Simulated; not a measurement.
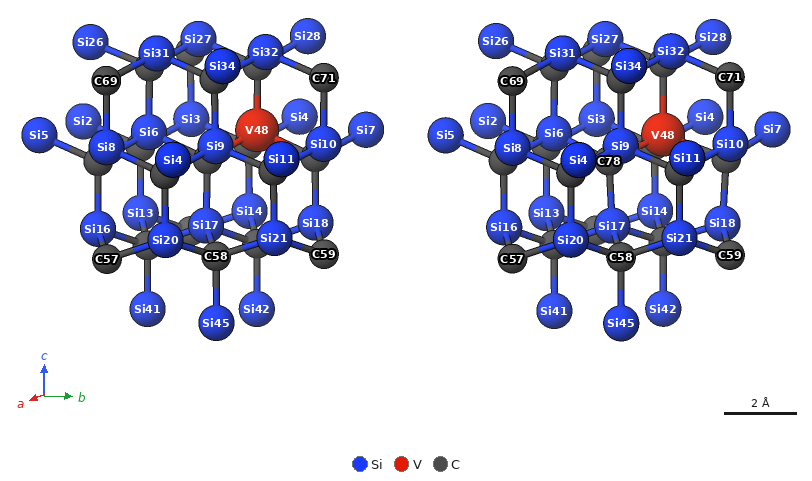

Two geometries of a defect cell of composition Si47VC48 (cell charge −1), drawn at one scale. One is the start of a relaxation, the other its converged end. A ball-and-stick model of the atoms within 5.0 Å of the atom that moves most (axes of the cell of the calculation (origin shifted)), seen slightly off an axis.

Method: DFT, PBEsol, PAW, plane waves. Set-up: plane-wave cutoff 420 eV; k-point mesh 1 × 1 × 1; mesh shifted by (0.25, 0.25, 0.25); collinear spin; atoms relaxed in a fixed cell; force threshold 0.03 eV/Å; at most 80 steps.

Which of the two is the end point?

Answer. The right one is the relaxed one. The atoms of the start lie slightly off their symmetric places, so part of the fall in energy undoes that. Over 4 geometry steps the energy falls by 2.117 eV per cell of the calculation. The largest force component goes from 3.9 to 0.026 eV/Å. A C atom moves most: 0.16 Å roughly along [3 −2 −1]. By element the largest moves are C 0.16 Å, V 0.13 Å, Si 0.06 Å. The lattice vectors keep their values. Among the contacts that change: C–V 1.820 → 2.042 Å, C–V 1.864 → 1.986 Å, C–V 1.890 → 1.998 Å, C–Si 1.933 → 1.842 Å. Among the angles between lasting bonds that change: Si–C–V 112.8° → 103.6°, Si–C–V 111.2° → 103.6°, Si–C–V 110.8° → 103.3°. Cost: 5 s on 1 × NVIDIA GB200 with 8 threads of Arm Neoverse-V2, peak memory 2 GiB.

Limits of the set-up: the cell is charged, on a uniform background, and energies carry no finite-size correction.
